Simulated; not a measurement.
# CH₅BF₂S: geometry relaxation (part 2 of 2)

Continued. System: CH₅BF₂S. Method: RKS PBE0-D4/def2-TZVP. The geometry is a transition state displaced along its imaginary mode. The reaction was set up to form B1–S6 and C2–H5 and to break B1–C2 and H5–S6 (atoms counted from 1 in the order of the input); sticks are drawn by distance alone.

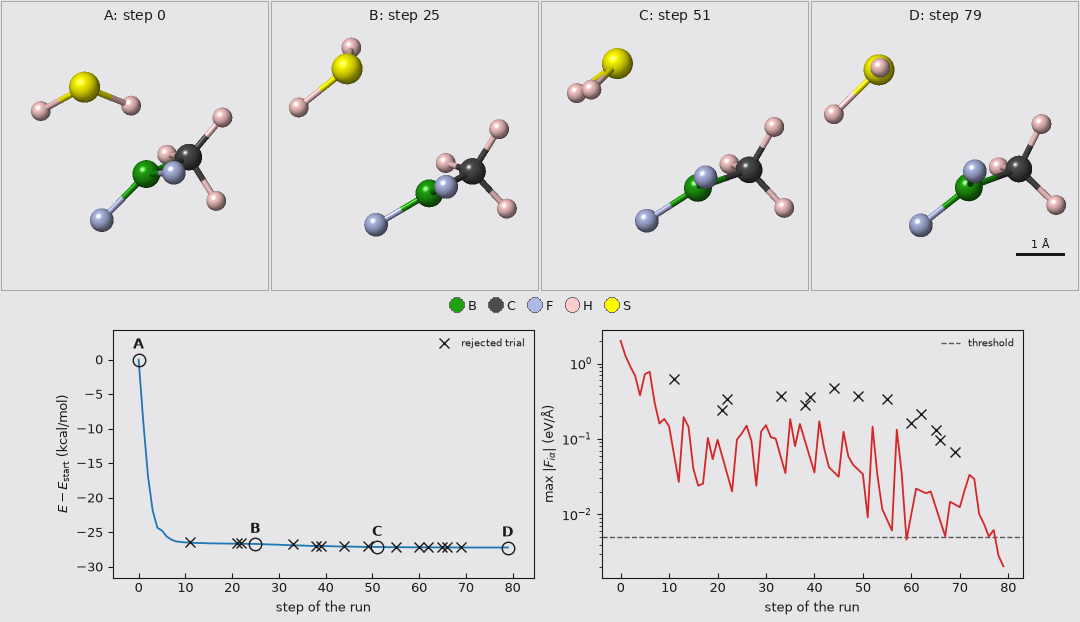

Figure 1. Frames of the relaxation (ball-and-stick view, seen at a tilt) above the curves, on which the letters mark them (the first geometry is step 0 here and step 1 in the log).

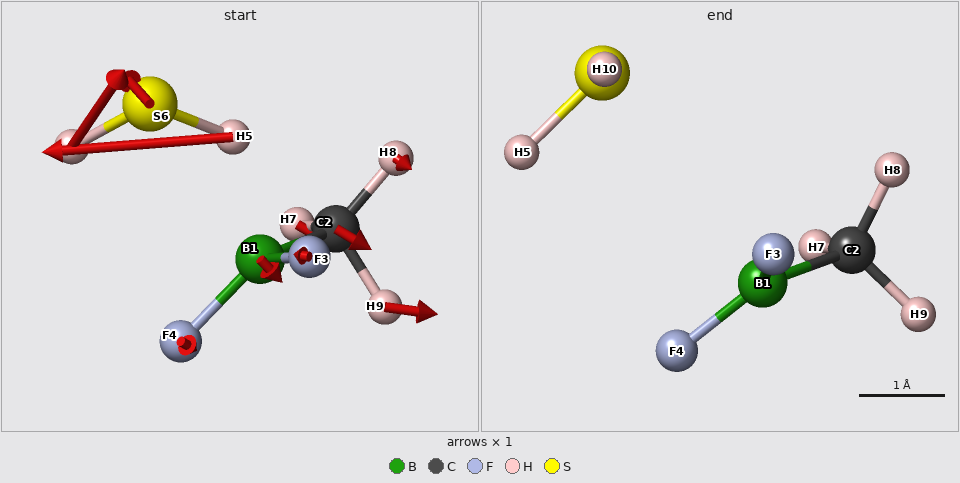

Figure 2. Before (left) and after (right) the relaxation, at one scale (ball-and-stick view, seen at a tilt). The red arrows give the displacements, at true length. After 79 geometry steps the energy has fallen by 27.2 kcal/mol. Largest force component: 2 eV/Å at the start, 0.0021 eV/Å at the end. The line search rejected the trial steps at points 11, 21, 22, 33, 38, 39, 44, 49 and more (counted from 0) and went back. The atom that moves furthest after the best rigid fit is H5 (2.28 Å). By element the largest moves are H 2.28 Å, S 0.93 Å, C 0.50 Å, B 0.42 Å, F 0.34 Å. Among the contacts that change: B1–F3 1.369 → 1.327 Å, H5–S6 1.317 → 1.342 Å, C2–H7 1.101 → 1.090 Å. Among the angles that change: B1–C2–H9 93.9° → 108.9°, B1–C2–H7 118.6° → 111.9°, C2–B1–F3 117.0° → 122.1°. (Atoms are counted from 1 in the order of the input.)

```
mean field -18059.82259512 eV, -663.6862389831 hartree, gradient 4.5e-5 eV, S^2 0.000000; 1 other end points of the search recorded, 0 dependent functions left out
the calculation of the forces begins
reference -18059.82262632 eV, -663.6862401298 hartree; 25, 25 occupied and 166, 166 virtual orbitals, 1152 factors
Total energy: -18059.96390550 eV, -663.6914320441 hartree
Atom 0 at    -0.478174     0.689551    -0.377565 Å, force     0.000759    -0.001612    -0.000163 eV/Å
Atom 1 at     0.585149     0.179658    -1.390589 Å, force    -0.000375     0.000600     0.000138 eV/Å
Atom 2 at    -1.723669     0.230608    -0.371244 Å, force    -0.000208     0.000074    -0.000397 eV/Å
Atom 3 at    -0.239937     1.703508     0.445235 Å, force     0.000148     0.000977     0.000039 eV/Å
Atom 4 at     0.189745    -0.210550     2.708846 Å, force    -0.000116    -0.002032    -0.001345 eV/Å
Atom 5 at     0.234410    -1.322706     1.959247 Å, force    -0.001822     0.001547     0.001428 eV/Å
Atom 6 at     1.600011     0.306998    -1.012955 Å, force    -0.000341    -0.000065    -0.000060 eV/Å
Atom 7 at     0.424719    -0.865661    -1.655839 Å, force    -0.000238    -0.000151     0.000253 eV/Å
Atom 8 at     0.505236     0.765585    -2.313968 Å, force     0.000137     0.000262     0.000151 eV/Å
Atom 9 at    -1.097689    -1.476993     2.008832 Å, force     0.002057     0.000400    -0.000043 eV/Å
Dipole moment:     0.083143    -0.070904    -0.020207 e Å
```

### Trajectory as extended XYZ (Å, eV, eV/Å), 10 of the 80 frames kept, from step=1 to step=80
```
10
Properties=species:S:1:pos:R:3:forces:R:3 step=1 energy=-18058.78345
B    -0.6945    0.2543   -0.1989   -1.9987   1.0428  -0.4083
C     0.7156    0.0822   -0.8301    1.0133   0.2695  -1.0939
F    -1.7350   -0.3865   -0.8167    0.7014   0.4266   0.3422
F    -0.9868    1.4765    0.3464    0.2107  -0.7606  -0.3683
H     0.2487   -0.7162    0.6569    1.3600  -0.4739  -0.1455
S    -0.5423   -1.0295    1.6624   -1.0270  -0.8534   2.0022
H     1.5807    0.5304   -0.3167   -0.4367   0.0241  -0.0677
H     1.0247   -0.9091   -1.2015   -0.3773   0.2839   0.1314
H     0.4818    0.7012   -1.7042    0.5288   0.0547  -0.3788
H    -0.0930   -0.0033    2.4024    0.0256  -0.0137  -0.0132
10
Properties=species:S:1:pos:R:3:forces:R:3 step=10 energy=-18059.92881
B    -0.8297    0.5444   -0.6155    0.0754  -0.0646  -0.0172
C     0.6296    0.2520   -1.0804   -0.0402   0.0002   0.0185
F    -1.8536   -0.1781   -1.0409   -0.0357   0.0108  -0.0126
F    -1.1278    1.6066    0.1183   -0.0273   0.0448   0.0230
H     0.7663   -1.4837    1.5993    0.1645  -0.0398  -0.0097
S    -0.4765   -1.2042    2.0007   -0.1847  -0.0087   0.0081
H     1.3660    0.6191   -0.3656    0.0226   0.0072   0.0105
H     0.7909   -0.8109   -1.2620    0.0055  -0.0120  -0.0053
H     0.8154    0.7700   -2.0272   -0.0066   0.0232  -0.0334
H    -0.0807   -0.1150    2.6733    0.0265   0.0389   0.0181
10
Properties=species:S:1:pos:R:3:forces:R:3 step=19 energy=-18059.93868
B    -0.7911    0.5443   -0.6120    0.0078   0.0030   0.0100
C     0.6322    0.2849   -1.1854    0.0014   0.0077  -0.0096
F    -1.8469   -0.1437   -1.0178   -0.0067   0.0028   0.0005
F    -1.0427    1.5554    0.2116    0.0020  -0.0076  -0.0094
H     0.8328   -1.5903    2.0371   -0.0936   0.0322  -0.0039
S    -0.4694   -1.2563    1.9815    0.1034   0.0272   0.0357
H     1.4161    0.6130   -0.5020   -0.0037  -0.0020  -0.0034
H     0.7821   -0.7653   -1.4384   -0.0022   0.0028   0.0042
H     0.7485    0.8594   -2.1125    0.0021  -0.0058   0.0081
H    -0.2617   -0.1015    2.6378   -0.0105  -0.0603  -0.0322
10
Properties=species:S:1:pos:R:3:forces:R:3 step=27 energy=-18059.94223
B    -0.7513    0.5673   -0.5738   -0.0169   0.0332  -0.0213
C     0.6320    0.2591   -1.2179    0.0002  -0.0108   0.0327
F    -1.8557   -0.0620   -0.9465    0.0187   0.0054   0.0156
F    -0.9212    1.5704    0.2808    0.0105  -0.0360  -0.0105
H     0.9498   -1.3102    2.0911   -0.1504   0.0032  -0.0081
S    -0.3868   -1.3738    1.9323    0.1248   0.1297   0.0782
H     1.4588    0.5589   -0.5729   -0.0039  -0.0042  -0.0111
H     0.7307   -0.7969   -1.4723    0.0005   0.0028  -0.0013
H     0.7257    0.8256   -2.1518   -0.0087   0.0028   0.0018
H    -0.5822   -0.2384    2.6310    0.0252  -0.1261  -0.0761
10
Properties=species:S:1:pos:R:3:forces:R:3 step=36 energy=-18059.95144
B    -0.6583    0.5914   -0.5001    0.0414  -0.0436  -0.0175
C     0.6292    0.2343   -1.2977   -0.0352   0.0145  -0.0258
F    -1.8263    0.0212   -0.7575   -0.0229  -0.0083  -0.0091
F    -0.6861    1.5780    0.3865    0.0030   0.0397   0.0344
H     0.9141   -0.8728    2.3582   -0.1405  -0.0635  -0.0522
S    -0.1973   -1.4575    1.8681    0.0335   0.1839   0.1317
H     1.5368    0.4767   -0.7455    0.0133   0.0077   0.0152
H     0.6475   -0.8167   -1.5870   -0.0067  -0.0071   0.0013
H     0.6437    0.8238   -2.2226    0.0076  -0.0070   0.0047
H    -1.0035   -0.5786    2.4976    0.1066  -0.1163  -0.0827
10
Properties=species:S:1:pos:R:3:forces:R:3 step=45 energy=-18059.95231 accepted=F
B    -0.5702    0.6225   -0.4331   -0.0968   0.0326   0.0307
C     0.6156    0.2104   -1.3492    0.0420  -0.0172   0.0167
F    -1.7861    0.1089   -0.5799    0.0613   0.0163   0.0046
F    -0.4733    1.6092    0.4522    0.0195  -0.0552  -0.0356
H     0.6837   -0.4740    2.5309   -0.2487  -0.3387  -0.2144
S     0.0094   -1.4585    1.8777   -0.0873   0.4731   0.3217
H     1.5816    0.4022   -0.8795   -0.0210  -0.0051  -0.0125
H     0.5549   -0.8389   -1.6406   -0.0027   0.0091   0.0051
H     0.5774    0.8047   -2.2695   -0.0035   0.0087  -0.0062
H    -1.1932   -0.9866    2.2911    0.3372  -0.1236  -0.1100
10
Properties=species:S:1:pos:R:3:forces:R:3 step=54 energy=-18059.96137
B    -0.5500    0.6323   -0.4189    0.0035   0.0073   0.0016
C     0.6088    0.2045   -1.3636    0.0028  -0.0006  -0.0021
F    -1.7719    0.1261   -0.5286    0.0104   0.0038   0.0047
F    -0.4190    1.6237    0.4550   -0.0013  -0.0143  -0.0096
H     0.5841   -0.4190    2.6117   -0.0099  -0.0186  -0.0141
S     0.0673   -1.4258    1.8890   -0.0156   0.0330   0.0210
H     1.5879    0.3851   -0.9187   -0.0093  -0.0017   0.0000
H     0.5290   -0.8438   -1.6536   -0.0031   0.0045   0.0048
H     0.5543    0.7998   -2.2829   -0.0006   0.0002   0.0013
H    -1.1906   -1.0828    2.2107    0.0230  -0.0134  -0.0077
10
Properties=species:S:1:pos:R:3:forces:R:3 step=62 energy=-18059.96307
B    -0.5160    0.6554   -0.3986   -0.0088   0.0058   0.0003
C     0.5989    0.1938   -1.3788    0.0048  -0.0029   0.0020
F    -1.7496    0.1687   -0.4529    0.0022  -0.0027  -0.0036
F    -0.3360    1.6567    0.4544    0.0068  -0.0012   0.0007
H     0.4165   -0.3030    2.6621   -0.0061  -0.0176  -0.0111
S     0.1488   -1.3874    1.9171   -0.0147   0.0220   0.0159
H     1.5953    0.3462   -0.9627   -0.0025  -0.0004  -0.0015
H     0.4804   -0.8519   -1.6636   -0.0012  -0.0002   0.0003
H     0.5347    0.7902   -2.2967   -0.0019   0.0008   0.0015
H    -1.1732   -1.2688    2.1197    0.0214  -0.0037  -0.0045
10
Properties=species:S:1:pos:R:3:forces:R:3 step=71 energy=-18059.96367
B    -0.4970    0.6715   -0.3876   -0.0013  -0.0014  -0.0042
C     0.5920    0.1861   -1.3854   -0.0010   0.0025  -0.0013
F    -1.7372    0.1990   -0.4123    0.0026   0.0007   0.0014
F    -0.2870    1.6787    0.4512    0.0009   0.0005   0.0013
H     0.3036   -0.2484    2.6899   -0.0016  -0.0106  -0.0073
S     0.1961   -1.3552    1.9381   -0.0112   0.0113   0.0092
H     1.5980    0.3230   -0.9879   -0.0010  -0.0010   0.0001
H     0.4503   -0.8583   -1.6644    0.0002  -0.0002   0.0015
H     0.5213    0.7807   -2.3040    0.0000  -0.0006   0.0012
H    -1.1403   -1.3772    2.0624    0.0125  -0.0012  -0.0018
10
Properties=species:S:1:pos:R:3:forces:R:3 step=80 energy=-18059.96387
B    -0.4782    0.6896   -0.3776    0.0008  -0.0016  -0.0002
C     0.5851    0.1797   -1.3906   -0.0004   0.0006   0.0001
F    -1.7237    0.2306   -0.3712   -0.0002   0.0001  -0.0004
F    -0.2399    1.7035    0.4452    0.0001   0.0010   0.0000
H     0.1897   -0.2105    2.7088   -0.0001  -0.0020  -0.0013
S     0.2344   -1.3227    1.9592   -0.0018   0.0015   0.0014
H     1.6000    0.3070   -1.0130   -0.0003  -0.0001  -0.0001
H     0.4247   -0.8657   -1.6558   -0.0002  -0.0002   0.0003
H     0.5052    0.7656   -2.3140    0.0001   0.0003   0.0002
H    -1.0977   -1.4770    2.0088    0.0021   0.0004   0.0000
```

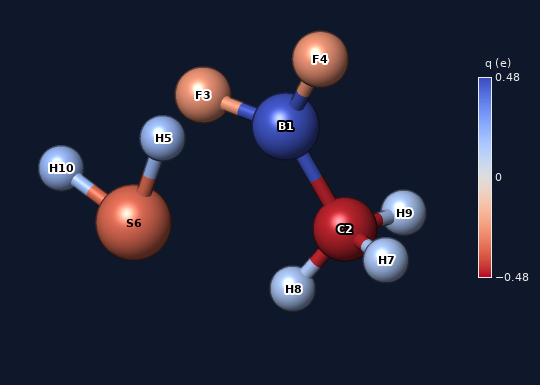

Figure 3. Mulliken charges, as the colour of each atom (ball-and-stick view, seen at a tilt; atoms are numbered from 1 in the order of the input). By element: B +0.46, C −0.45, F −0.24, H +0.14 to +0.19 and S −0.33 e.

The run was set up as follows.

### The input
```yaml
crystal:
  periodic: [false, false, false]
  atoms:
    - {symbol: B, position_ang: [-0.694526, 0.254251, -0.198947]}
    - {symbol: C, position_ang: [0.715581, 0.082225, -0.830052]}
    - {symbol: F, position_ang: [-1.735027, -0.386529, -0.816699]}
    - {symbol: F, position_ang: [-0.986798, 1.476549, 0.346381]}
    - {symbol: H, position_ang: [0.248702, -0.716238, 0.656924]}
    - {symbol: S, position_ang: [-0.542343, -1.029524, 1.662441]}
    - {symbol: H, position_ang: [1.580744, 0.530390, -0.316730]}
    - {symbol: H, position_ang: [1.024728, -0.909052, -1.201508]}
    - {symbol: H, position_ang: [0.481771, 0.701182, -1.704185]}
    - {symbol: H, position_ang: [-0.093032, -0.003254, 2.402374]}
basis:
  gaussian: {orbitals: def2-TZVP}
hamiltonian: {xc: pbe0, dispersion: d4}
relax: {f_tol: 0.005, max_steps: 200}
```

Run as:
```bash
dft run in.yaml --threads 4 --pin off --events-out ev --progress --plain --max-ram 9574MiB
```

### Key numbers

| quantity | value |
| --- | --- |
| outcome | converged |
| total energy | −18059.9639 eV |
| mean-field energy | −18059.8226 eV |
| dispersion energy | −0.1413 eV |
| SCF solution under orbital rotations | stable |
| largest force (length of the vector) at the end | 0.003 eV/Å |
| dipole moment | 0.53 D |
| hardware | 4 threads of Arm Neoverse N1, 23 GiB of memory available, shared host |
| wall time | 5.6 min (CPU time 21 min) |
| peak memory | 0.54 GiB |
